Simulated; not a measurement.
# SiC (F-43m): C_i (6-fold void), q = 0, part 2 of 2

One charge state (0) of a self-interstitial in SiC (F-43m), run in a cell of 54 host atoms with 1 C put in.

Plane-wave PAW DFT, r2SCAN; relaxation and single points of a defect supercell.

So far: Set-up; Relaxing the atoms, r2SCAN.

### 2. Relaxing the atoms, r2SCAN (continued)

Level of this step: plane-wave PAW DFT, r2SCAN; relaxation of all atoms of a defect supercell; PAW set soft_1.

Relaxation path (22 of 24):

| step | energy less that of the first step (eV) | largest force component (eV/Å) |
| --- | --- | --- |
| 1 | 0.0000 | 5.0670 |
| 2 | -2.0089 | 2.9476 |
| 3 | -2.8761 | 0.8277 |
| 4 | -3.0906 | 1.1159 |
| 5 | -3.5506 | 1.1927 |
| 6 | -3.6031 | 3.2130 |
| 8 | -4.9424 | 1.1318 |
| 9 | -5.1833 | 0.4895 |
| 10 | -5.1989 | 0.2291 |
| 11 | -5.1979 | 0.2206 |
| 12 | -5.2080 | 0.1546 |
| 13 | -5.2124 | 0.1200 |
| 14 | -5.2247 | 0.6894 |
| 15 | -5.2711 | 1.0942 |
| 16 | -5.3673 | 1.5068 |
| 17 | -5.5419 | 1.2379 |
| 19 | -5.5464 | 0.8721 |
| 20 | -5.5048 | 1.4134 |
| 21 | -5.6093 | 0.2529 |
| 22 | -5.6075 | 0.5013 |
| 23 | -5.6152 | 0.0542 |
| 24 | -5.6156 | 0.0087 |

Relaxation steps 11, 18, 20, 22 were tried and not accepted.

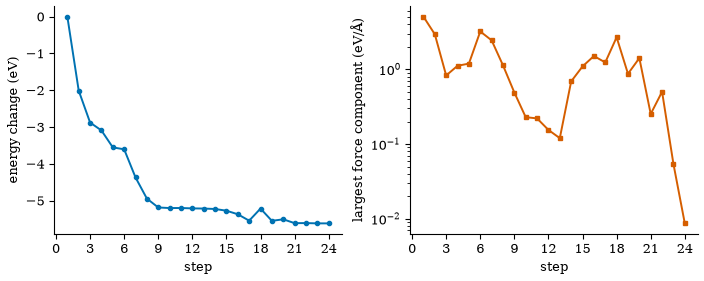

Energy and largest force along the relaxation.

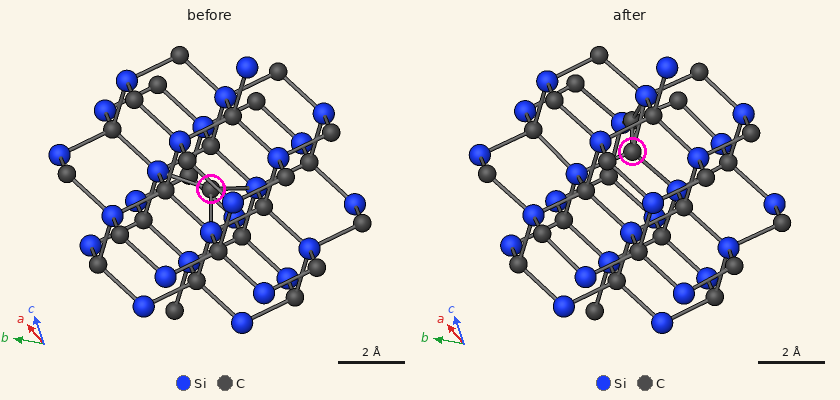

Before and after: the atoms that start within 5 Å of the centre. C55, which moves most, is ringed if it is among them.

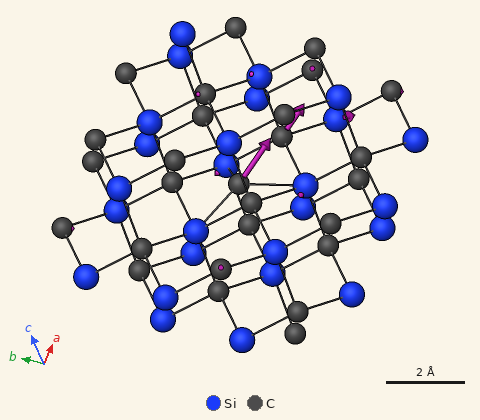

Displacements in the relaxation from the typed sites near the centre, scaled, the mean shift taken out; the longest in the cell stands for 1.35 Å.

The atoms that moved most (Å, from the sites as typed, ahead of the random displacement, the mean shift of all atoms taken out):

| atom | dx | dy | dz | length |
| --- | --- | --- | --- | --- |
| C55 | -0.263 | 1.293 | 0.271 | 1.347 |
| C24 | -0.169 | 0.868 | 0.164 | 0.899 |
| Si41 | -0.246 | 0.209 | 0.242 | 0.403 |
| Si29 | 0.064 | -0.135 | -0.004 | 0.150 |
| Si23 | 0.007 | -0.133 | -0.062 | 0.147 |
| C54 | -0.091 | 0.029 | -0.009 | 0.096 |
| Si19 | 0.066 | -0.013 | -0.066 | 0.094 |
| C42 | 0.009 | 0.027 | 0.088 | 0.093 |

The largest force component ends at 0.0087 eV/Å, within the tolerance of 0.02 eV/Å. The energy fell by 5.62 eV, counted from the randomly displaced start.

Neighbours of C55 at the end:

| atom | distance (Å) |
| --- | --- |
| C24 | 1.362 |
| Si29 | 1.841 |
| Si23 | 1.847 |
| Si19 | 1.883 |
| C12 | 2.716 |
| C6 | 2.722 |
| C2 | 2.787 |
| Si41 | 2.806 |

Among the bonds that opened: C24–Si29 1.89 to 2.64 Å; C24–Si23 1.89 to 2.63 Å.

Among the atoms that came to bonding distance: Si19–C55 1.88 Å (from 2.83); C24–C55 1.36 Å (from 1.81).

### 3. Levels and charges at this geometry

This run also reports how far each state near the gap is spread.

Input file q0.point/input.yaml:

```yaml
crystal:
  checkpoint: "../q0.relax.run"
  host: checkpoint
basis:
  ecutwfc: 500
  xc_grid: 2
hamiltonian:
  xc: r2scan
  pseudopotentials: { kind: paw, paw: { folder: soft_1 } }
kpoints:
  mp_grid: { grid: [2, 2, 2], shift: [0.5, 0.5, 0.5] }
scf:
  occupations: { method: fixed }
  max_iter: 60
output:
  forces: true
  eigenvalues: true
  charged_corrections:
    epsilon: 7.06
    static_epsilon: 10.43
    defect_position: [0.208333, 0.208333, 0.708333]
  eigenstates: { localisation: true }
  populations: true
  band_densities: [{ bands: [v1, v1] }, { bands: [c1, c1] }]
  write_density: true
  write_potential: true
  volumetric_format: npy
checkpoint:
  read: "../q0.relax.run"
  write: "../q0.point.run"
  compress: false
  write_wavefunctions: false
  write_every: 100000
```

Command:

```sh
$ dft run input.yaml --threads 4 --pin off --max-ram 7536MiB --backend cpu --events-out ev --progress --plain --runs-dir out
```

Numbers of over 12 decimals in the logs are rounded to 6 here.

The program printed:

```text
[...]
crystal.checkpoint: the structure is that of <dir>, a `relax` run, at its step 24: its result, under r2scan at a charge of 0 e; 55 atoms read, 0 with a starting moment; crystal.structure_sha256 for this input is
[...]
Crystal: 55 atoms, lattice volume = 558.142 Å³
Basis set: ecut = 500 eV, 14163 PW (Γ), exchange–correlation on 144×144×144 points (8 copies of the dense FFT grid, shifted against one another)
Bands: 165, of which v1, the nominal top of the filled ones, is band 110 counted from 1 (109 counted from 0)
Symmetry: 1 space group operations
[...]
k-points: 4 of 8 (time reversal used)
[...]
SCF iter   1: F=—  HF=-24310.518917 eV  |F-HF|=—  |Δ(HF+E_count)|=         —  Δρ=1.41e-6  dr2=7.86e-9  dr2_τ=3.11e-10  ethr=1.13e-11  ⟨swp⟩=3.0  Hψ=1541  notcnv=0
[...]
SCF iter   2: F=-24310.518917 eV  HF=-24310.518917 eV  |F-HF|=2.28e-9  |Δ(HF+E_count)|=   3.71e-9  Δρ=8.95e-7  dr2=3.21e-9  dr2_τ=6.06e-11  ethr=3.57e-12  ⟨swp⟩=7.0  Hψ=3183  notcnv=0
SCF 1 converged in 2 iterations: F = -24310.518917 eV  dr2 = 3.21e-9
[...]
SCF converged after 2 iterations
Free energy (F): -24310.518917 eV
[...]
Internal energy: -24310.518917 eV  (E = F + TS)
E sigma→0 (E₀):  -24310.518917 eV
Fermi energy:    10.980064 eV
[...]
--- Forces (eV/Å), atoms counted from 1 ---
  atom   1  Si     0.00107902     0.00204554     0.00167211
  atom   2  C      0.00043378    -0.00498216     0.00163761
  [... 3 atoms left out ...]
  atom   6  C      0.00151372    -0.00327554     0.00120862
  [... 4 atoms left out ...]
  atom  11  Si    -0.00174001     0.00410614    -0.00215911
  atom  12  C     -0.00119124    -0.00149972     0.00024597
  [... 6 atoms left out ...]
  atom  19  Si     0.00313683    -0.00322226    -0.00480327
  [... 2 atoms left out ...]
  atom  22  C      0.00059413     0.00112428     0.00074372
  atom  23  Si    -0.00574804     0.00089172     0.00369954
  atom  24  C     -0.00560737    -0.00103167    -0.00772050
  [... 3 atoms left out ...]
  atom  28  C     -0.00294487    -0.00030665     0.00041839
  atom  29  Si     0.00027256     0.00035758    -0.00447009
  [... 25 atoms left out ...]
  atom  55  C      0.00872504     0.00439446     0.00361780
  max |Σ_I F_I| component: 2.58e-3 eV/Å
--- Band table (eV) ---
[...]
[... further k-points left out ...]
--- Löwdin populations: 55 sites ---
  site symbol       q [e]
     0     Si      2.9402
     1      C      4.9953
  [... 3 atoms left out ...]
     5      C      4.9710
  [... 4 atoms left out ...]
    10     Si      2.9355
    11      C      4.9720
  [... 6 atoms left out ...]
    18     Si      2.8597
  [... 2 atoms left out ...]
    21      C      4.9762
    22     Si      2.9041
    23      C      4.3488
  [... 3 atoms left out ...]
    27      C      4.9763
    28     Si      2.9068
  [... 25 atoms left out ...]
    54      C      4.7119
  spilling = 0.010583 (of n_electrons = 220.000000)
--- Band densities, each state counted as filled ---
  window                                       electrons  max residual (eV)  cut levels
  bands: [v1, v1]                               2.000000             3.5e-9           0
  bands: [c1, c1]                               2.000000             7.6e-5           0
```

Elapsed: 19 s, on 4 threads of Intel Xeon Platinum 8259CL at 2.50GHz (Skylake/Cascade Lake), shared host; peak memory 2.4 GiB; 70 s of CPU time.

States next to the filling edge at the first k-point, on the run's own zero (eigenstates.tsv). The participation number counts the atoms that a state is spread over, of 55; bands count from 0.

| spin | band | energy (eV) | occupation | participation | largest share on | share |
| --- | --- | --- | --- | --- | --- | --- |
| both | 104 | 8.735 | 2.00 | 40.4 | C42 | 0.05 |
| both | 105 | 8.816 | 2.00 | 42.5 | C34 | 0.04 |
| both | 106 | 8.896 | 2.00 | 32.9 | C42 | 0.07 |
| both | 107 | 9.321 | 2.00 | 39.4 | C14 | 0.04 |
| both | 108 | 9.379 | 2.00 | 40.1 | C2 | 0.04 |
| both | 109 | 10.307 | 2.00 | 8.7 | C24 | 0.22 |
| both | 110 | 11.558 | 0.00 | 5.0 | C24 | 0.42 |
| both | 111 | 12.227 | 0.00 | 45.5 | Si41 | 0.06 |
| both | 112 | 12.397 | 0.00 | 49.6 | Si29 | 0.03 |
| both | 113 | 12.597 | 0.00 | 48.7 | Si7 | 0.03 |
| both | 114 | 13.034 | 0.00 | 49.8 | Si41 | 0.04 |

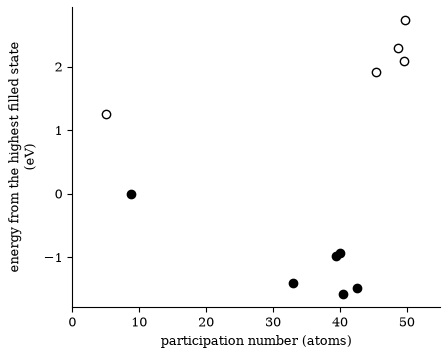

States next to the filling edge at the first k-point: energy against spread. Filled marks are occupied, open marks empty.

Under r2SCAN at the first k-point of a 2×2×2 shifted mesh, the highest filled state is spread over 9 of 55 atoms, and the lowest empty one, 1.25 eV above it, is spread over 5 of 55 atoms.

Löwdin populations of the atoms near the centre, and their excess over far atoms of the same element, which can also hold differences between inequivalent host sites (the log counts sites from 0):

| atom | distance from the centre (Å) | electrons | excess |
| --- | --- | --- | --- |
| C55 | 1.35 | 4.712 | -0.260 |
| Si29 | 1.79 | 2.907 | -0.039 |
| Si23 | 1.79 | 2.904 | -0.041 |
| C12 | 1.84 | 4.972 | 0.000 |
| C6 | 1.85 | 4.971 | -0.001 |
| Si11 | 1.87 | 2.935 | -0.010 |
| C24 | 2.70 | 4.349 | -0.623 |
| C28 | 2.83 | 4.976 | 0.005 |

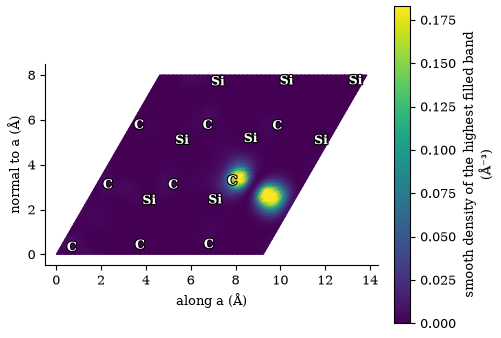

Smooth density of the highest filled band in the ab plane at fractional z = 0.708, through the centre, with atoms of Si and C within 0.45 Å of it.

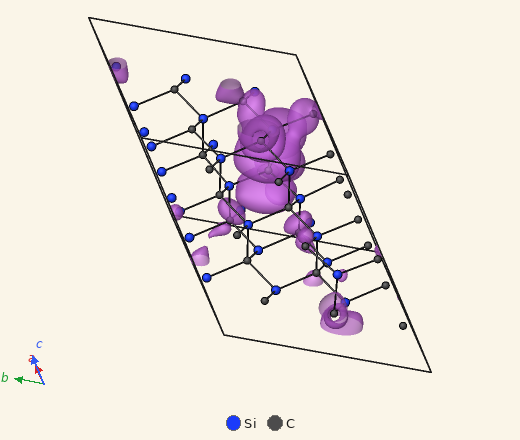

Surface of smooth density of the highest filled band = 0.0096 Å⁻³, which holds about 70 % of the integral of its size. Bonds to atoms that aren't drawn are left out.

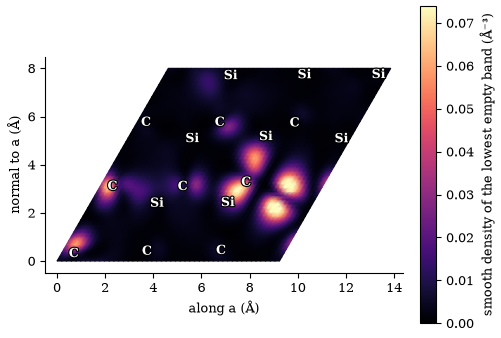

Smooth density of the lowest empty band in the ab plane at fractional z = 0.708, through the centre, with atoms of Si and C within 0.45 Å of it.

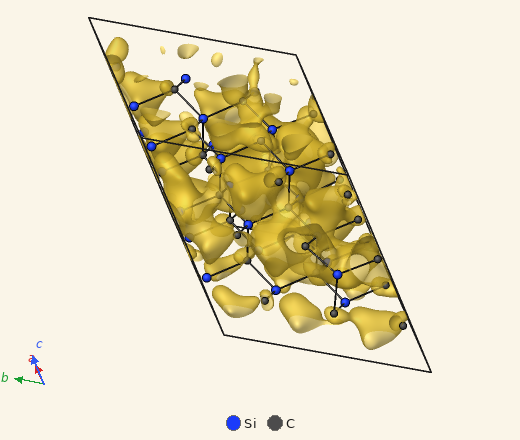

Surface of smooth density of the lowest empty band = 0.0033 Å⁻³, which holds about 70 % of the integral of its size. Bonds to atoms that aren't drawn are left out.

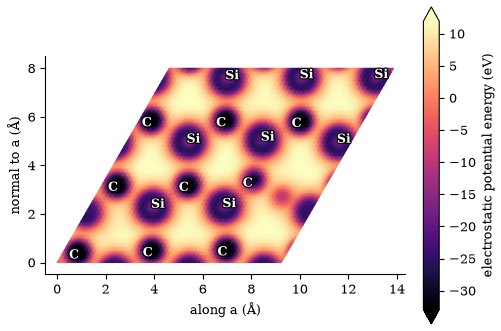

Electrostatic potential energy in the ab plane at fractional z = 0.708, through the centre, with atoms of Si and C within 0.45 Å of it. With pseudopotentials it is smooth inside the atoms' cores, unlike the true potential.

### 4. Outcome

```
charge                                                                 : 0
total moment                                                           : none, the run has no spin polarisation
energy gained in the first finished relaxation of this state as set up : 5.62 eV, from the start as set up
largest displacement from the places given at the start                : 1.35 Å
neighbours of C55                                                      : C 1.36, Si 1.84, Si 1.85, Si 1.88, C 2.72, C 2.72 Å
highest filled state at the first k-point                              : spread over 9 of 55 atoms
lowest empty state at the first k-point                                : 1.25 eV above it, spread over 5 of 55 atoms
```

**Reading.** At charge 0 the cell relaxes by 5.62 eV from its start (a figure that depends in part on that start) in its first finished relaxation; after the last one (r2SCAN) atoms stand up to 1.35 Å from the places given at the start; at the first k-point the highest filled state is spread over 9 of 55 atoms and the lowest empty one lies 1.25 eV above it. The energy fell by 5.616 eV from the randomly displaced start; against the sites as typed, C55 ends farthest off, by 1.35 Å, once the mean shift is taken out. C55 ends 1.35 Å from where it was put, so the defect's name tells the start alone. What this leaves open: r2SCAN makes the gap too small and tends to spread out bound carriers.

[Logs are printed without paths, hosts, clocks, repeated set-up lines and the standing remarks that a program may print on its own settings, such as how far it seeks lower states.]

[Hosts, paths, dates, database ids (printed as entryN), source tags and the programs' standing remarks are cut or masked in the printed files.]

[A defect's name tells the site on which it was built; relaxed atoms can leave that site.]

[For some hosts the program warned that the k-mesh of the response run may be too coarse for force constants and the static dielectric constant; such warnings are not shown here.]
